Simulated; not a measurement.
# InP/GaAs: short-period superlattices, part 3 of 5

Wanted: band edges and complex bands along the stacking of InP/GaAs. The crystals are InP zinc blende(111) and GaAs zinc blende(111), on a common net of side 4.14 Å (-1.8 % and +1.8 % against typed lattice constants near PBE's). Layer spacings come from each crystal relaxed along the normal on that net, and the joins take the mean spacing. The stacks are then relaxed. The first steps treat the bulk crystals alone. r2SCAN has lattice constants of its own, so the true strain differs.

r2SCAN DFT, plane waves, PAW files (the session's first sound run).

So far, gap on path (eV): step 3 (band edges, strain -0.0176, crystal InP zinc blende(111)) 1.07; step 5 (the bulk crystal and its band edges, strain 0.0182, crystal GaAs zinc …) 0.389.

### 6. Relaxation, stack InP 6 / GaAs 6, atomic layers of each crystal 6×6

System of this step: InP (6) / GaAs (6). The cell holds 12 atoms: 3 P, 3 In, 3 As and 3 Ga. Its edges and angles: a = 4.140 Å, b = 4.140 Å, c = 19.958 Å, α = 90.0°, β = 90.0°, γ = 120.0°. Regions: 0: InP, 6 atoms (3 P and 3 In); 1: GaAs, 6 atoms (3 As and 3 Ga). The structure's axis is c.

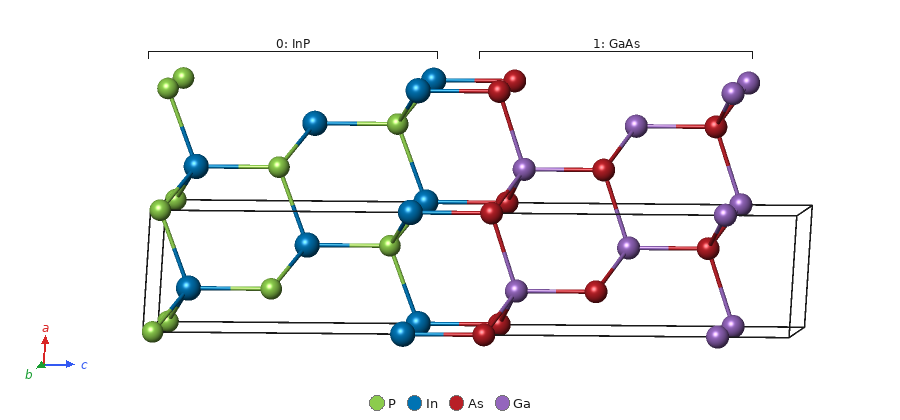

The cell of this step (phosphorus green, indium blue, arsenic red, gallium purple). Bonds to atoms that aren't drawn are left out. 2×1×1 cells are drawn. Some periodic images of atoms are drawn too.

The stack is relaxed at a fixed cell, since the spacings at the joins were only estimated. The total length stays as laid.

Input file input.yaml:

```yaml
crystal:
  lattice:
    - [4.14, 0.0, 0.0]
    - [-2.07, 3.5853451717, 0.0]
    - [0.0, 0.0, 19.9581503944]
  atoms:
    - { symbol: P, position: [0.0, 0.0, 0.0] }
    - { symbol: In, position: [0.3333333333, 0.6666666667, 0.043726996] }
    - { symbol: P, position: [0.3333333333, 0.6666666667, 0.1717205171] }
    - { symbol: In, position: [0.6666666667, 0.3333333333, 0.2154475131] }
    - { symbol: P, position: [0.6666666667, 0.3333333333, 0.3434410343] }
    - { symbol: In, position: [0.0, 0.0, 0.3871680303] }
    - { symbol: As, position: [0.0, 0.0, 0.5127000198] }
    - { symbol: Ga, position: [0.3333333333, 0.6666666667, 0.5512423781] }
    - { symbol: As, position: [0.3333333333, 0.6666666667, 0.674312836] }
    - { symbol: Ga, position: [0.6666666667, 0.3333333333, 0.7128551943] }
    - { symbol: As, position: [0.6666666667, 0.3333333333, 0.8359256522] }
    - { symbol: Ga, position: [0.0, 0.0, 0.8744680105] }
kpoints:
  mp_grid: { grid: [8, 8, 2] }
scf:
  occupations: { method: fixed }
  max_iter: 120
hamiltonian:
  xc: r2scan
output:
  eigenvalues: false
  forces: true
relax:
  f_tol: 0.02
  max_steps: 40
```

On the command line:

```
$ dft run input.yaml --threads 4 --pin off --max-ram 8192MiB --backend cpu --events-out ev --progress --plain --runs-dir out
```

Numbers of over 12 decimals in the logs are rounded to 6 here.

The log of the run:

```text
settings of this run that can trade accuracy for cost: output.eigenvalues: false. Do not mix this run's numbers with those of runs without the same settings; the input reference describes each key
[...]
Crystal: 12 atoms, lattice volume = 296.245 Å³
Basis set: ecut = 500 eV, 7531 PW (Γ), exchange–correlation on 128×128×600 points (64 copies of the dense FFT grid, shifted against one another)
Bands: 83, of which v1, the nominal top of the filled ones, is band 69 counted from 1 (68 counted from 0)
Symmetry: 6 space group operations
[...]
k-points: 20 of 128 (time reversal used)
[...]
SCF iter   1: F=—  HF=-45082.170752 eV  |F-HF|=—  |Δ(HF+E_count)|=         —  Δρ=7.29e-3  dr2=8.76e-2  dr2_τ=4.39e-2  ethr=1.77e-3  ⟨swp⟩=5.5  Hψ=5514  notcnv=0  defer=210
[...]
SCF iter   6: F=-45082.210179 eV  HF=-45082.210177 eV  |F-HF|=2.01e-6  |Δ(HF+E_count)|=   2.84e-6  Δρ=4.48e-5  dr2=8.52e-6  dr2_τ=1.85e-7  ethr=7.25e-9  ⟨swp⟩=3.0  Hψ=7107  notcnv=0
SCF 1 converged in 6 iterations: F = -45082.210179 eV  dr2 = 8.52e-6
[...]
relax step   1: F+E_penalty+E_count = -45082.21017904 eV  Δ(F+E_penalty+E_count) = +0.000e0 eV  max|allowed force component| = 1.081e0 eV/Å  Δτ_max = 0.0000 Å  (6 SCF iters, dr2 threshold 1.00e-5 eV, accepted)
[...]
SCF iter   6: F=-45082.340572 eV  HF=-45082.340582 eV  |F-HF|=1.04e-5  |Δ(HF+E_count)|=   3.93e-5  Δρ=6.82e-5  dr2=2.08e-5  dr2_τ=2.62e-7  ethr=4.95e-8  ⟨swp⟩=4.2  Hψ=5660  notcnv=0
SCF 2 converged in 6 iterations: F = -45082.340572 eV  dr2 = 2.08e-5
relax step   2: F+E_penalty+E_count = -45082.34057166 eV  Δ(F+E_penalty+E_count) = -1.304e-1 eV  max|allowed force component| = 2.180e-1 eV/Å  Δτ_max = 0.1188 Å  (6 SCF iters, dr2 threshold 7.30e-5 eV, accepted)
SCF iter   1: F=—  HF=-45082.204221 eV  |F-HF|=—  |Δ(HF+E_count)|=         —  Δρ=4.05e-3  dr2=3.84e-2  dr2_τ=1.44e-1  ethr=3.29e-4  ⟨swp⟩=4.9  Hψ=3295  notcnv=0  defer=238
[...]
SCF iter   7: F=-45082.357229 eV  HF=-45082.357229 eV  |F-HF|=7.21e-7  |Δ(HF+E_count)|=   4.33e-7  Δρ=1.40e-5  dr2=1.06e-6  dr2_τ=1.96e-8  ethr=2.15e-9  ⟨swp⟩=4.8  Hψ=5801  notcnv=0
SCF 3 converged in 7 iterations: F = -45082.357229 eV  dr2 = 1.06e-6
relax step   3: F+E_penalty+E_count = -45082.35722855 eV  Δ(F+E_penalty+E_count) = -1.666e-2 eV  max|allowed force component| = 5.734e-2 eV/Å  Δτ_max = 0.0546 Å  (7 SCF iters, dr2 threshold 2.97e-6 eV, accepted)
SCF iter   1: F=—  HF=-45082.353756 eV  |F-HF|=—  |Δ(HF+E_count)|=         —  Δρ=6.50e-4  dr2=9.54e-4  dr2_τ=3.68e-3  ethr=7.26e-6  ⟨swp⟩=4.2  Hψ=2966  notcnv=0  defer=240
[...]
SCF iter   7: F=-45082.357958 eV  HF=-45082.357958 eV  |F-HF|=1.30e-8  |Δ(HF+E_count)|=   5.98e-9  Δρ=2.55e-6  dr2=3.47e-8  dr2_τ=5.80e-10  ethr=7.25e-11  ⟨swp⟩=4.5  Hψ=5623  notcnv=0
SCF 4 converged in 7 iterations: F = -45082.357958 eV  dr2 = 3.47e-8
relax step   4: F+E_penalty+E_count = -45082.35795794 eV  Δ(F+E_penalty+E_count) = -7.294e-4 eV  max|allowed force component| = 8.636e-3 eV/Å  Δτ_max = 0.0097 Å  (7 SCF iters, accepted)
[...]
SCF iter   2: F=-45082.357958 eV  HF=-45082.357958 eV  |F-HF|=1.78e-9  |Δ(HF+E_count)|=  1.75e-10  Δρ=1.42e-6  dr2=8.41e-9  dr2_τ=1.32e-10  ethr=2.51e-11  ⟨swp⟩=4.0  Hψ=4567  notcnv=0
SCF 5 converged in 2 iterations: F = -45082.357958 eV  dr2 = 8.41e-9
SCF converged after 2 iterations
Free energy (F): -45082.357958 eV
[...]
Internal energy: -45082.357958 eV  (E = F + TS)
E sigma→0 (E₀):  -45082.357958 eV
Fermi energy:    6.960141 eV
[...]
--- Forces (eV/Å), atoms counted from 1 ---
  atom   1  P      0.00000000    -0.00000000    -0.00354100
  atom   2  In     0.00000000     0.00000000     0.00435499
  atom   3  P      0.00000000    -0.00000000    -0.00517944
  atom   4  In     0.00000000     0.00000000     0.00196965
  atom   5  P      0.00000000    -0.00000000    -0.00127675
  atom   6  In     0.00000000     0.00000000    -0.00197978
  atom   7  As     0.00000000    -0.00000000     0.00252878
  atom   8  Ga     0.00000000     0.00000000    -0.00311521
  atom   9  As     0.00000000    -0.00000000     0.00298140
  atom  10  Ga     0.00000000     0.00000000     0.00861668
  atom  11  As     0.00000000    -0.00000000    -0.00841902
  atom  12  Ga     0.00000000     0.00000000     0.00305020
  max |Σ_I F_I| component: 9.50e-6 eV/Å
--- Relaxed structure (4 steps of the walk, 4 accepted, 0 SCFs on fresh bases) ---
  F+E_penalty+E_count = -45082.35795794 eV   max|allowed force component| = 8.636e-3 eV/Å
  atoms:
    - { symbol: P, position: [0, 0, -0.00351691] }
    - { symbol: In, position: [0.333333, 0.666667, 0.040141] }
    - { symbol: P, position: [0.333333, 0.666667, 0.168001] }
    - { symbol: In, position: [0.666667, 0.333333, 0.211860] }
    - { symbol: P, position: [0.666667, 0.333333, 0.339737] }
    - { symbol: In, position: [0, 0, 0.383653] }
    - { symbol: As, position: [0, 0, 0.516160] }
    - { symbol: Ga, position: [0.333333, 0.666667, 0.554758] }
    - { symbol: As, position: [0.333333, 0.666667, 0.677890] }
    - { symbol: Ga, position: [0.666667, 0.333333, 0.716448] }
    - { symbol: As, position: [0.666667, 0.333333, 0.839612] }
    - { symbol: Ga, position: [0, 0, 0.878266] }
[...]
```

The job ended after 94 s (4 threads of Arm Neoverse V1, shared host; peak memory 1.5 GiB).

The steps of the relaxation:

```
step  energy less that of the first step (eV)  largest force component (eV/Å)
   1                                   0.0000                          1.0809
   2                                  -0.1304                          0.2180
   3                                  -0.1470                          0.0573
   4                                  -0.1478                          0.0086
```

Forces are held to the 6 operations that the run works with; a distortion that breaks them can't arise in this run.

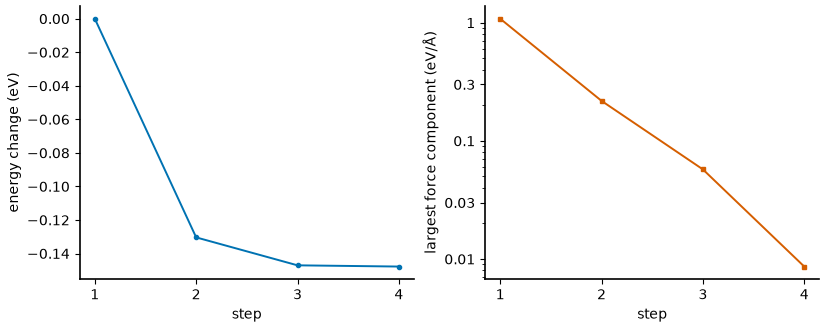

Energy and largest force along the relaxation.

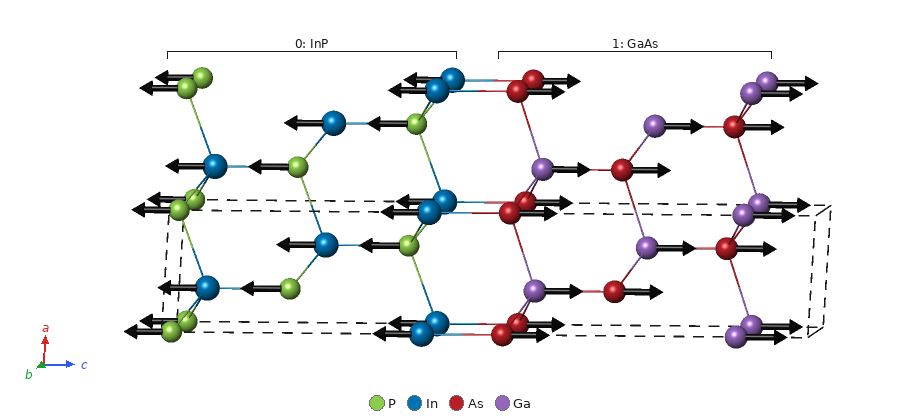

Displacements in the relaxation, exaggerated; the longest in the cell stands for 0.08 Å. Bonds to atoms that aren't drawn are left out. 2×1×1 cells are drawn. Some periodic images of atoms are drawn too.

The atoms that moved most (Å):

```csv
atom,dx,dy,dz,length
Ga12,0.000,0.000,0.076,0.076
P3,0.000,0.000,-0.074,0.074
P5,0.000,0.000,-0.074,0.074
As11,0.000,0.000,0.074,0.074
Ga10,0.000,0.000,0.072,0.072
In4,0.000,0.000,-0.072,0.072
In2,0.000,0.000,-0.072,0.072
As9,0.000,0.000,0.071,0.071
```

This step gave:

- free energy: -45082.3580 eV
- Fermi energy: 6.960 eV

The largest force component on a free atom ends at 0.0086 eV/Å.

### 7. Band edges of the superlattice, atomic layers of each crystal 6×6, k-mesh 8×8×2

The band edges of this cell are searched, off the mesh as well. The next step's energy window follows from its gap.

Input file input.yaml:

```yaml
crystal:
  lattice:
    - [4.14, 0.0, 0.0]
    - [-2.07, 3.5853451717, 0.0]
    - [0.0, 0.0, 19.9581503944]
  atoms:
    - { symbol: P, position: [0.0, 0.0, -0.0035169144] }
    - { symbol: In, position: [0.3333333333, 0.6666666667, 0.0401405318] }
    - { symbol: P, position: [0.3333333333, 0.6666666667, 0.1680012541] }
    - { symbol: In, position: [0.6666666667, 0.3333333333, 0.2118603199] }
    - { symbol: P, position: [0.6666666667, 0.3333333333, 0.3397365032] }
    - { symbol: In, position: [0.0, 0.0, 0.3836527241] }
    - { symbol: As, position: [0.0, 0.0, 0.5161601892] }
    - { symbol: Ga, position: [0.3333333333, 0.6666666667, 0.5547578933] }
    - { symbol: As, position: [0.3333333333, 0.6666666667, 0.6778901018] }
    - { symbol: Ga, position: [0.6666666667, 0.3333333333, 0.7164475811] }
    - { symbol: As, position: [0.6666666667, 0.3333333333, 0.8396122747] }
    - { symbol: Ga, position: [0.0, 0.0, 0.8782657228] }
kpoints:
  mp_grid: { grid: [8, 8, 2] }
  band_path: { path: [VBM, CBM], npoints: 24 }
scf:
  occupations: { method: fixed }
  max_iter: 120
hamiltonian:
  xc: r2scan
output:
  eigenvalues: true
  write_potential: true
  write_density: true
  volumetric_format: npy
  elf: true
```

The log of the run:

```text
[...]
Crystal: 12 atoms, lattice volume = 296.245 Å³
Basis set: ecut = 500 eV, 7531 PW (Γ), exchange–correlation on 128×128×600 points (64 copies of the dense FFT grid, shifted against one another)
Bands: 83, of which v1, the nominal top of the filled ones, is band 69 counted from 1 (68 counted from 0)
Symmetry: 6 space group operations
[...]
k-points: 20 of 128 (time reversal used)
[...]
SCF iter   1: F=—  HF=-45082.319915 eV  |F-HF|=—  |Δ(HF+E_count)|=         —  Δρ=7.31e-3  dr2=9.46e-2  dr2_τ=4.32e-2  ethr=1.77e-3  ⟨swp⟩=5.1  Hψ=5722  notcnv=0  defer=200
[...]
SCF iter   9: F=-45082.357958 eV  HF=-45082.357958 eV  |F-HF|=8.98e-9  |Δ(HF+E_count)|=   6.43e-8  Δρ=1.33e-6  dr2=1.35e-8  dr2_τ=1.68e-10  ethr=7.25e-11  ⟨swp⟩=12.1  Hψ=7746  notcnv=0
SCF 1 converged in 9 iterations: F = -45082.357958 eV  dr2 = 1.35e-8
[...]
SCF converged after 9 iterations
Free energy (F): -45082.357958 eV
[...]
Internal energy: -45082.357958 eV  (E = F + TS)
E sigma→0 (E₀):  -45082.357958 eV
Fermi energy:    6.960130 eV
[...]
--- Band table (eV; the first three rows and the last of 20) ---
  k-point 0: bands = [... 65 lower, 6.5552, 6.9005, 6.9005, 6.9601, 7.6501, 7.9360, 8.2184, 8.7967, ... 10 higher]
  k-point 1: bands = [... 65 lower, 6.7529, 6.7529, 6.8332, 6.8332, 7.8929, 8.1453, 8.2269, 8.7315, ... 10 higher]
  k-point 2: bands = [... 65 lower, 6.0938, 6.5790, 6.6756, 6.7892, 8.8002, 8.9356, 9.1292, 9.4771, ... 10 higher]
  k-point 19: bands = [... 65 lower, 4.8434, 4.9271, 5.2884, 5.4373, 9.8448, 9.9075, 9.9611, 10.0301, ... 10 higher]
```

Wall time 2.8 min (4 threads); peak memory 1.9 GiB.

Numbers from this step:

| Quantity | Value |
| --- | --- |
| gap on the k-mesh | 0.6900 eV |
| gap on path | 0.6879 eV, by band count; negative where bands overlap |
| edge places on path | 0, 0.03162 1/A along the path |

Electronic bands along the path, in eV, zero at the Fermi level (highest filled level under fixed occupations); v1 is the highest filled band, c1 the lowest empty one:

```
point     v4     v3     v2    v1    c1    c2    c3    c4
  VBM  -0.38  -0.14  -0.07  0.00  0.76  1.01  1.29  1.86
  CBM  -0.40  -0.06  -0.06  0.00  0.69  0.98  1.26  1.84
```

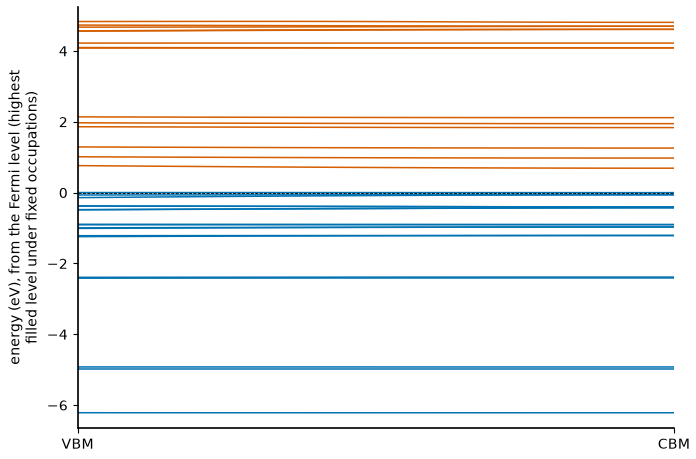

Electronic bands along the path; lines of filled and empty bands in two colours.

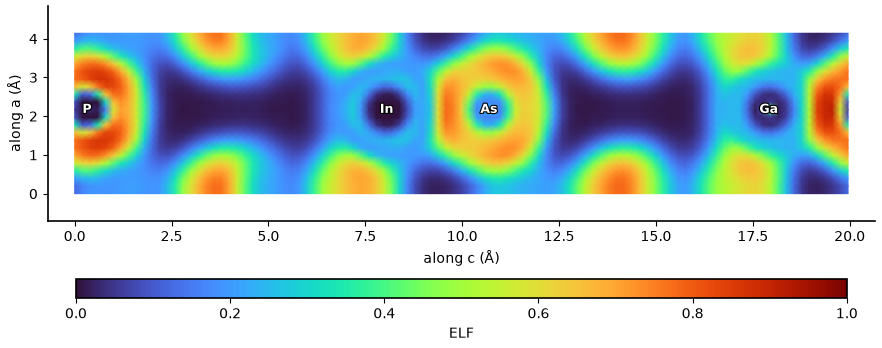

ELF in the ca plane at fractional y = 0.000, with atoms of P and In and As and Ga within 0.2 Å of it. It is the smooth field of the valence electrons, not physical close to the nuclei. The map starts off the cell's origin, so that atoms lie inside it.

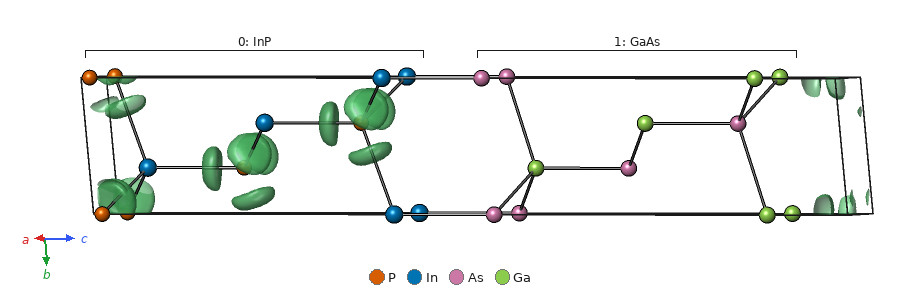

Surface of ELF = 0.83. Bonds to atoms that aren't drawn are left out.

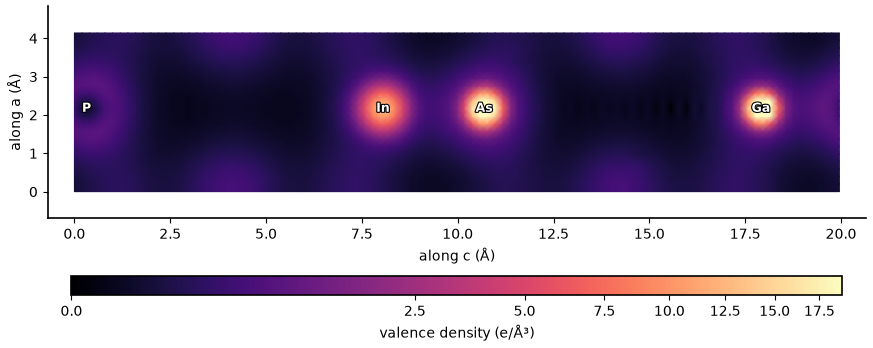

Valence density in the ca plane at fractional y = 0.000, with atoms of P and In and As and Ga within 0.2 Å of it. It is the smooth field of the valence electrons, not physical close to the nuclei. The map starts off the cell's origin, so that atoms lie inside it. The colour scale is stretched toward low values.

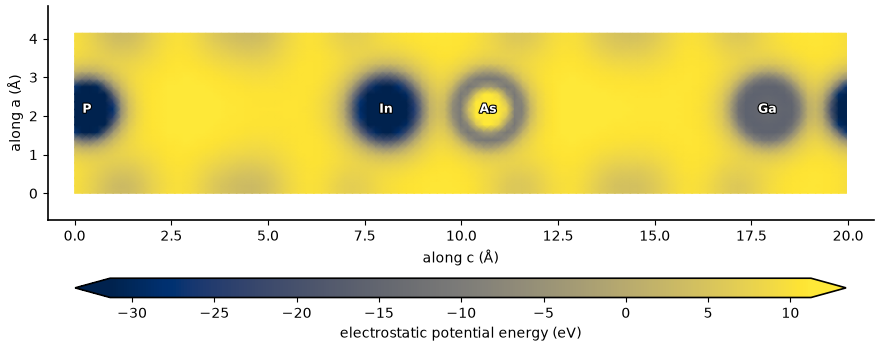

Electrostatic potential energy in the ca plane at fractional y = 0.000, with atoms of P and In and As and Ga within 0.2 Å of it. With pseudopotentials it is smooth inside the atoms' cores, unlike the true potential. The map starts off the cell's origin, so that atoms lie inside it.

The searched edges give 0.688 eV, against 0.690 eV on the mesh.

[end of part 3 of 5]

[Logs are printed without paths, hosts, clocks, repeated set-up lines and the standing remarks that a program may print on its own settings, such as how far it seeks lower states.]

[Hosts, paths, dates, database ids (printed as entryN), source tags and the programs' standing remarks are cut or masked in the printed files.]
